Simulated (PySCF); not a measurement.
Coordinates of TcS₄⁻, singlet (Å):

```xyz
5

Tc     0.0000     0.0000     0.0000
S      1.2382     1.2382     1.2382
S     -1.2382    -1.2382     1.2382
S     -1.2382     1.2382    -1.2382
S      1.2382    -1.2382    -1.2382
```

Unscaled harmonic wavenumbers and double-harmonic intensities, B3LYP/def2-SVPD (ECP) with PySCF 2.14.0, isolated molecule. The structure is the lowest point that the starts tried gave, with the shape that electron-pair counting expects. Degenerate modes count as one line, with their intensities summed.

Question: Which lines are the most intense, and is the structure a minimum?

Answer: The most intense lines (point group Td) lie at 498.1 cm⁻¹ (368.0 km/mol, t2). It has no imaginary mode, so it is a minimum.

| cm⁻¹ | km/mol | symmetry |
| --- | --- | --- |
| 176.3 | 0.0 | e (×2) |
| 194.5 | 7.2 | t2 (×3) |
| 474.6 | 0.0 | a1 |
| 498.1 | 368.0 | t2 (×3) |

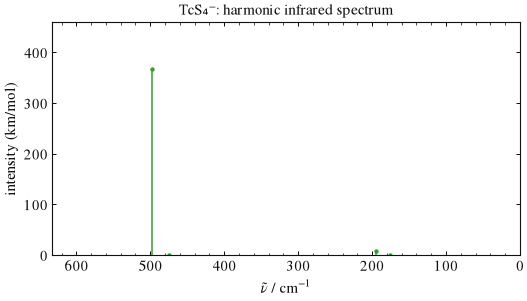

Caveats: double-zeta basis on some or all atoms.

Timing: one of the runs behind this, made with PySCF (5 atoms in its input), took 35 s of wall time on 4 threads of Arm Neoverse V2. The host was shared with other jobs, which can slow a run.
